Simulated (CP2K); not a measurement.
# C 1s spectrum of cyanocyclopropane

The C K edge of one free molecule of cyanocyclopropane (C₄H₅N), computed by linear-response time-dependent DFT in CP2K (PBE with 45 % exact exchange, aug-cc-pVDZ basis) at a relaxed geometry; the core level is corrected by the GW2X method. Each line is drawn as a Gaussian of 0.5 eV full width. Dashed lines mark the ionisation thresholds.

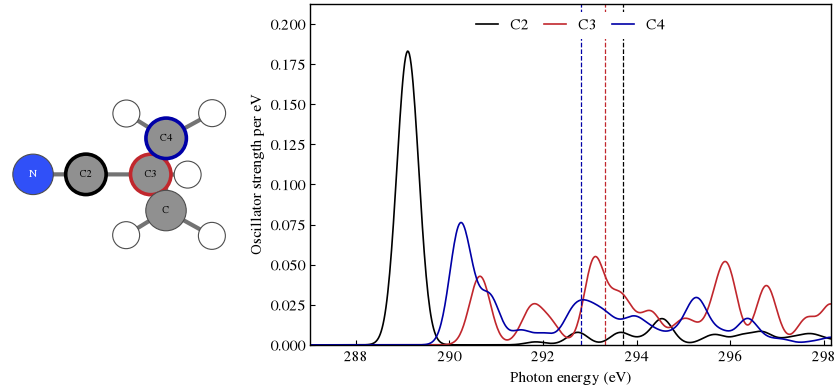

The first maxima lie at 289.1 eV for C2 (bonded to C and N), 290.2 eV for C4 (bonded to two C and two H) and 290.7 eV for C3 (bonded to three C and H). The level of C2 is the deepest: its ionisation energy, 293.7 eV, exceeds that of C4 by 0.9 eV. C4 stands for two atoms with the same bonds; the curves are for one atom. Against measured spectra such C 1s lines come out up to 2.5 eV too high, by how much varies from molecule to molecule. Vibrations aren't included. Above the threshold the continuum is cut into single lines by the finite basis, so their positions mean little.

Cost of the run (CP2K, core-level spectrum, PBEh(45%), all-electron, C4H5N, 10 atoms, basis aug-cc-pVDZ): 27 s of wall time on 2 threads of Arm Neoverse V1, shared host.
